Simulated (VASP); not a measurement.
# Density of states by layer: Os(0001)

A slab of 8 layers with Os(0001) faces, relaxed. Computed with PBEsol in VASP (a plane-wave cutoff of 320 eV and 15 × 15 × 1 k-points). The curves give the density of states an atom of a layer. Energies come in steps of 0.2 eV.

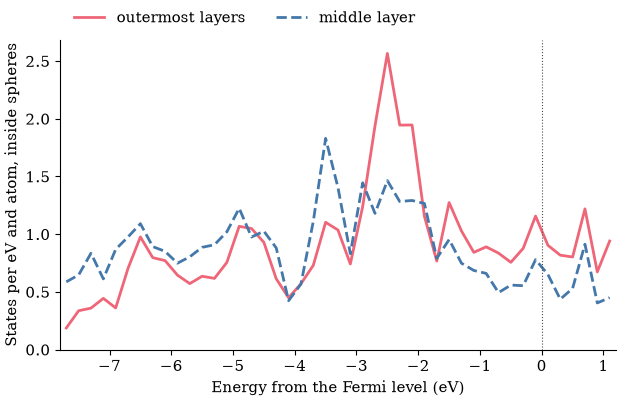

On average between −2 and 0 eV the outermost layers have 0.96 states per eV and atom, the middle layer 0.75. Between 0 and 1 eV the outermost layers have 0.88 states per eV and atom on average, the middle layer 0.59. Spin–orbit coupling is left out.

Cost of the run (VASP, SCF, PBEsol, Os, 8 atoms, k-mesh 15×15×1, cutoff 320 eV): 19 s of wall time on 4 MPI ranks of Intel Xeon 6975P-C (Granite Rapids), shared host.
